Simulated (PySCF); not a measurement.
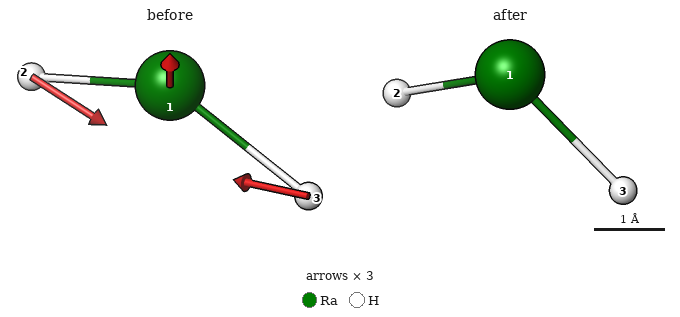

The structure of RaH2 before (left) and after (right) a relaxation, at one scale. The red arrows give the displacements, magnified 3 times.

A ball-and-stick model, seen from a free direction.

Theory: RKS PBE0, Ra CRENBL with ECP78, H def2-SVP; non-relativistic Hamiltonian with scalar-relativistic core potentials; density fitting in PySCF. Settings: symmetry kept (C2v).

Summarise the run.

Answer. The largest moves after the best rigid fit, 0.44 Å, are those of H2 and H3. Largest moves by element: H 0.44 Å, Ra 0.22 Å. Among the contacts that change: Ra1–H2 2.570 → 2.365 Å. Among the angles between lasting bonds that change: H2–Ra1–H3 131.8° → 108.2°. The energy falls by 5.20 kcal/mol in 4 geometry steps. The largest force component goes from 0.6 to 0.00049 eV/Å.

The PySCF run behind this (3 atoms in its input) took 1.9 s (wall time) on 2 threads of Arm Neoverse V1. The host was shared with other jobs.
